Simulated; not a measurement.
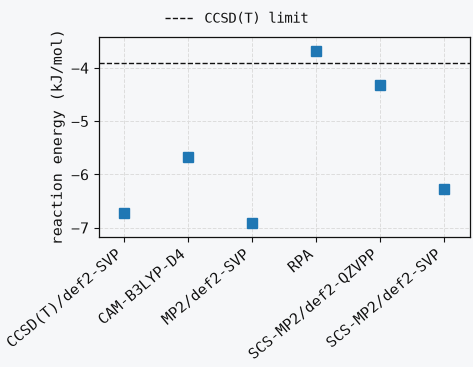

Electronic reaction energy of InN₂H₅S ([NH2][In]([NH2])[SH]) + InH₃S ([SH][InH2]) → InNH₄S₂ ([NH2][In]([SH])[SH]) + InNH₄ ([NH2][InH2]) (SMILES in brackets) at several levels (functionals in def2-TZVPP unless a basis is named), isolated molecules at PBE0-D4 triple-zeta geometries, minima by their frequencies, no zero-point or thermal terms. The line is frozen-core CCSD(T) at the basis limit (MP2 extrapolated from triple and quadruple zeta, plus CCSD(T) less MP2 in a smaller set). RPA holds a correlation term that converges slowly with the basis, so part of the distance to the limit is basis error. The distance of CCSD(T)/def2-SVP, MP2/def2-SVP, SCS-MP2/def2-QZVPP and SCS-MP2/def2-SVP to the limit includes basis error. Core potentials past Kr.

> What do zero-point energy and temperature add?

Zero-point change −1.1 kJ/mol; at 298.15 K and 1 bar the CCSD(T) limit plus thermal terms gives an enthalpy of reaction of −4.0 and a free energy of −4.3 kJ/mol (harmonic PBE0-D4 modes, ideal gas).

> Give the values.

| level | kJ/mol | less CCSD(T) limit |
| --- | --- | --- |
| CCSD(T)/def2-SVP | −6.7 | −2.8 |
| CAM-B3LYP-D4 | −5.7 | −1.8 |
| MP2/def2-SVP | −6.9 | −3.0 |
| RPA | −3.7 | 0.2 |
| SCS-MP2/def2-QZVPP | −4.3 | −0.4 |
| SCS-MP2/def2-SVP | −6.3 | −2.4 |
| CCSD(T) limit | −3.9 | 0.0 |

Caveats: outer-core shells are correlated without core-valence functions, which makes the correlated values less sure; spin-orbit coupling is left out, and with In it can shift these values.
